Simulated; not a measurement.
Single-point calculation of AlBNH3F

System: AlBNH3F, multiplicity 2.
Method: HF/def2-SVP, UHF.

The geometry was optimised with r2SCAN/def2-SVP.

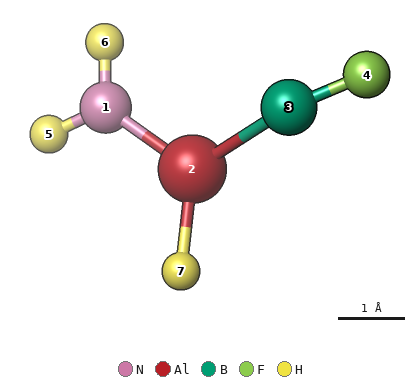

Fig. 1: The input geometry (ball-and-stick view, seen at a tilt; atoms are numbered from 1 in the order of the input). Sticks mark near contacts. Bond lengths as drawn: Al–B 2.08 Å, Al–H 1.59 Å, Al–N 1.78 Å, B–F 1.30 Å and H–N 1.02 Å.

Input file
```yaml
crystal:
  periodic: [false, false, false]
  atoms:
    - {symbol: N, position_ang: [-1.120251, 1.417624, 0.232221]}
    - {symbol: Al, position_ang: [0.126506, 0.189297, 0.561284]}
    - {symbol: B, position_ang: [0.675394, -1.167392, -0.921400]}
    - {symbol: F, position_ang: [0.603647, -2.347960, -1.459669]}
    - {symbol: H, position_ang: [-1.251245, 2.250514, 0.799173]}
    - {symbol: H, position_ang: [-1.816201, 1.400537, -0.506423]}
    - {symbol: H, position_ang: [1.121150, 0.404080, 1.781414]}
basis:
  gaussian:
    orbitals: def2-SVP
magnetization:
  spin_polarized: true
  initial_magnetization: 1
hamiltonian:
  xc: hf
```

Hardware: 1 thread of Arm Neoverse V1, 24 GiB of memory available, shared host.

Command:
```bash
dft run input.yaml --threads 1 --pin off --max-ram 3480MiB --events-out events.jsonl --progress --plain --runs-dir runs
```

Log
```
Functional definition: HF
  name "HF"
  exchange = exact_x
  correlation = 0
727 factors; integrals over basis functions are off by at most 9.8e-4 eV
mean field evaluation 1: about -11480.0300 eV, gradient 2.7e1 eV
mean field evaluation 2: about -11480.0772 eV, gradient 2.7e1 eV
mean field evaluation 4: about -11483.8964 eV, gradient 2.6e0 eV
mean field evaluation 8: about -11484.0435 eV, gradient 6.4e-1 eV
mean field evaluation 16: about -11484.0657 eV, gradient 1.6e-4 eV
mean field evaluation 32: about -11484.0617 eV, gradient 3.8e-1 eV
mean field evaluation 64: about -11483.1178 eV, gradient 2.6e0 eV
mean field -11484.06572752 eV, -422.0316313071 hartree, gradient 2.4e-5 eV, S^2 0.764023; 2 other end points of the search recorded, 0 dependent functions left out
reference -11484.06572752 eV, -422.0316313071 hartree; 19, 18 occupied and 56, 57 virtual orbitals, 727 factors
Total energy: -11484.06572752 eV, -422.0316313071 hartree
```

Key numbers

```json
{"quantity": "outcome", "value": "converged"}
{"quantity": "total energy", "value": "−422.031631 hartree"}
{"quantity": "basis functions", "value": "75"}
{"quantity": "⟨S²⟩", "value": "0.764"}
{"quantity": "SCF solution under orbital rotations", "value": "stable"}
{"quantity": "wall time", "value": "2.1 s"}
{"quantity": "peak memory", "value": "0.13 GiB"}
```
